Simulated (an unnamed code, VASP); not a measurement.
# Te2Mo (MoTe2 monolayer): VASP beside the unnamed code, part 2 of 2

Aim: how closely do two programs agree when they are given the same cell, functional and k mesh?

VASP 6.6.1 and the unnamed code.

So far: Set-up; the unnamed code: band structure, PBE; VASP: band structure, PBE.

## (4) Side by side

Known differences besides the PAW data sets themselves: the data sets hold 46 valence electrons in the unnamed code (default PAW (the set named soft_2) files) and 26 in VASP; the cutoff is 420 eV in the unnamed code and 370 eV in VASP. Total energies have different zeros and are not compared.

Compared:

```tsv
quantity	unnamed code	VASP	difference
gap over the path points (eV)	1.090	1.090	0.000
```

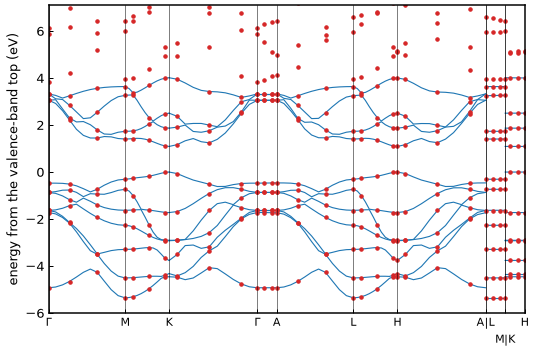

Bands from VASP (lines) and levels from the unnamed code (dots). Dots without a line are higher empty bands that the VASP plot leaves out.

Levels at points of the path, from each program's valence-band top (eV; 4 filled, then empty):

```tsv
k (reciprocal lattice)	unnamed code	VASP
0.000 0.000 0.000	-1.63 -0.86 -0.86 -0.47 3.05 3.05 3.32	-1.63 -0.87 -0.87 -0.47 3.05 3.05 3.33
0.136 0.000 0.000	-1.43 -1.17 -0.77 -0.51 2.21 2.30 2.83	-1.43 -1.18 -0.77 -0.51 2.22 2.30 2.84
0.318 0.000 0.000	-1.93 -1.41 -0.94 -0.73 1.45 1.79 2.55	-1.93 -1.40 -0.94 -0.73 1.45 1.79 2.55
0.500 0.000 0.000	-2.26 -1.64 -0.74 -0.31 1.40 1.73 3.27	-2.27 -1.63 -0.73 -0.31 1.41 1.73 3.26
0.470 0.061 0.000	-2.33 -1.62 -1.00 -0.26 1.42 1.75 3.28	-2.34 -1.61 -1.00 -0.26 1.43 1.75 3.28
0.409 0.182 0.000	-2.70 -2.25 -1.63 -0.17 1.35 2.05 2.31	-2.70 -2.25 -1.62 -0.17 1.35 2.05 2.31
0.348 0.303 0.000	-2.92 -2.91 -1.73 -0.01 1.11 1.88 2.47	-2.92 -2.90 -1.72 -0.01 1.11 1.88 2.48
0.303 0.303 0.000	-2.91 -2.91 -1.69 -0.06 1.17 1.91 2.37	-2.91 -2.90 -1.68 -0.07 1.17 1.91 2.37
0.182 0.182 0.000	-2.58 -1.63 -0.92 -0.52 1.24 1.76 2.00	-2.58 -1.64 -0.91 -0.52 1.24 1.76 2.00
0.061 0.061 0.000	-1.51 -1.09 -0.73 -0.49 2.50 2.55 2.98	-1.51 -1.09 -0.73 -0.49 2.50 2.55 2.99
```

At this near-relaxed geometry the largest component of a force difference is 11 meV/Å. Among the levels compared (up to four filled and three empty ones at each point), filled levels agree within 12 meV and empty ones within 6 meV.

## (5) VASP: single point, PBE

A single point gives forces, pressure and levels at one fixed geometry, so differences don't come from the geometry; what else differs is listed under the comparison. The cell compared in this pair holds 207.37 Å³, against 130.97 Å³ for the pair before.

The input, INCAR:

```
SYSTEM = Te2Mo
PREC = Accurate
ENCUT = 370
EDIFF = 1E-08
NELM = 100
ISMEAR = 0
SIGMA = 0.01
LREAL = .FALSE.
ALGO = Normal
GGA = PE
NBANDS = 19
LASPH = .TRUE.
LORBIT = 11
LWAVE = .TRUE.
LCHARG = .FALSE.
KPAR = 8
```

The input, POSCAR:

```
Te2Mo
1.0
    3.5500000000      0.0000000000      0.0000000000
   -1.7750000000      3.0743901834      0.0000000000
    0.0000000000      0.0000000000     19.0000000000
Mo Te
1 2
Direct
    0.3333333333      0.6666666667      0.5000000000
    0.6666666667      0.3333333333      0.5952904824
    0.6666666667      0.3333333333      0.4047095176
```

The input, KPOINTS:

```
Automatic mesh
0
Gamma
9 9 1
0 0 0
```

Potentials, in the order of the species: Mo_sv_GW and Te_GW (PBE family, release 64).

Command:

```sh
> mpirun -np 8 vasp_std
```

Numbers of over 12 decimals in the logs are rounded to 6 here.

Log:

```text
[banner, memory and clock lines left out]
running    8 mpi-ranks, on    1 nodes
[...]
[... a notice as in an earlier step ...]

 LDA part: xc-table for (Slater+PW92), standard interpolation
 POSCAR, INCAR and KPOINTS ok, starting setup
[...]
entering main loop
       N       E                     dE             d eps       ncg     rms          rms(c)
DAV:   1     0.175477952908E+03    0.17548E+03   -0.10301E+04   592   0.824E+02
DAV:   2    -0.129036062623E+01   -0.17677E+03   -0.17359E+03   701   0.295E+02
DAV:   3    -0.202129494993E+02   -0.18923E+02   -0.18746E+02   696   0.952E+01
DAV:   4    -0.211475123408E+02   -0.93456E+00   -0.92798E+00   768   0.251E+01
[...]
DAV:  21    -0.188191000166E+02   -0.41065E-06   -0.16001E-08   580   0.602E-04    0.274E-05
DAV:  22    -0.188191001354E+02   -0.11877E-06   -0.36288E-09   456   0.267E-04    0.247E-05
DAV:  23    -0.188191001451E+02   -0.96607E-08   -0.39603E-10   384   0.138E-04
   1 F= -.18819100E+02 E0= -.18819100E+02  d E =-.265084E-28
 writing wavefunctions
```

OUTCAR, selected parts (step 5):

```text
  Total       -0.0747076     -0.0747076     -0.1596757      0.0000000     -0.0000000     -0.0000000
  in kB       -0.5772110     -0.5772110     -1.2336969      0.0000000     -0.0000000     -0.0000000
  external PRESSURE =      -0.7960396 kB  Pullay stress =       0.0000000 kB

 POSITION                                       TOTAL-FORCE (eV/Angst)
 -----------------------------------------------------------------------------------
     -0.00000      2.04959      9.50000        -0.000000      0.000000      0.000000
      1.77500      1.02480     11.31052         0.000000     -0.000000     -0.020388
      1.77500      1.02480      7.68948         0.000000     -0.000000      0.020388
 -----------------------------------------------------------------------------------
    total drift:                                0.000001     -0.000001     -0.000000

  FREE ENERGIE OF THE ION-ELECTRON SYSTEM (eV)
  ---------------------------------------------------
  free  energy   TOTEN  =       -18.8191001451 eV

  energy  without entropy=      -18.8191001451  energy(sigma->0) =      -18.81910015

[... 1 part as in an earlier step ...]

[... 2 further parts left out ...]
[key lines of the parts left out:]
E-fermi :  -0.1549
```

## (6) the unnamed code: single point, PBE

The same cell, functional, mesh and smearing now go to the unnamed code, which takes its cutoff from its data sets.

The input, input.yaml:

```yaml
crystal:
  lattice:
    - [3.55, 0.0, 0.0]
    - [-1.775, 3.0743901834, 0.0]
    - [0.0, 0.0, 19.0]
  atoms:
    - { symbol: Mo, position: [0.3333333333, 0.6666666667, 0.5] }
    - { symbol: Te, position: [0.6666666667, 0.3333333333, 0.5952904824] }
    - { symbol: Te, position: [0.6666666667, 0.3333333333, 0.4047095176] }
hamiltonian:
  xc: pbe
  pseudopotentials: { kind: paw }
kpoints:
  mp_grid: { grid: [9, 9, 1] }
scf:
  occupations: { method: gaussian, width: 0.01 }
  n_extra_bands: 4
output:
  forces: true
  eigenvalues: true
```

Command:

```sh
> dft run input.yaml --threads 2 --pin off --max-ram 4608MiB --backend cpu --events-out ev --progress --plain --runs-dir out
```

Log:

```text
[...]
Crystal: 3 atoms, lattice volume = 207.368 Å³
Basis set: ecut = 420 eV, 4005 PW (Γ), exchange–correlation on 48×48×256 points (8 copies of the dense FFT grid, shifted against one another)
Bands: 27, of which v1, the nominal top of the filled ones, is band 23 counted from 1 (22 counted from 0)
Symmetry: 12 space group operations
[...]
k-points: 12 of 81 (time reversal used)
[...]
max |Σ_I F_I| component: 1.85e-17 eV/Å
--- Band table (eV; the first three rows and the last of 12) ---
  k-point 0: bands = [... 19 lower, -0.2801, 0.4848, 0.4848, 0.8808, 4.3995, 4.3995, 4.6680, 4.6680]
  k-point 1: bands = [... 19 lower, -0.1441, 0.2701, 0.5873, 0.8599, 3.8053, 3.8314, 4.3264, 4.5343]
  k-point 2: bands = [... 19 lower, -0.1934, 0.2216, 0.3142, 0.6565, 2.9363, 3.4792, 3.6503, 4.7717]
  k-point 11: bands = [... 19 lower, -1.5731, -1.5635, -0.3863, 1.3486, 2.4387, 3.2152, 3.8523, 5.3595]
[key lines of the parts left out:]
SCF converged after 7 iterations
Free energy (F): -18916.729322 eV
Fermi energy:    1.893667 eV
```

Wall time 5.1 s (2 threads of Arm Neoverse N1, shared host); peak memory 0.4 GiB.

## (7) Differences

The two programs side by side:

```tsv
quantity	unnamed code	VASP	difference
gap on the k mesh (eV)	1.090	1.090	0.000
```

At this near-relaxed geometry the largest component of a force difference is 11 meV/Å.

## (8) Outcome

| Item | Value |
| --- | --- |
| difference in gap over the path points (band structure, PBE) | 0 eV |
| difference in gap on the k mesh (single point, PBE) | -1.4e-4 eV |

**Reading.** The difference in gap on the k mesh is -1.4e-4 eV (single point, PBE), within the 0.08 eV picked in this series as the mark of a large difference. How closely two codes agree says nothing of how well the functional describes the real material.

[Lines on the potential files, build, host, timing and source positions are cut from VASP's logs without a mark.]

[Logs are printed without paths, hosts, clocks, repeated set-up lines and the standing remarks that a program may print on its own settings, such as how far it seeks lower states.]

[Hosts, paths, dates, database ids (printed as entryN), source tags and the programs' standing remarks are cut or masked in the printed files.]
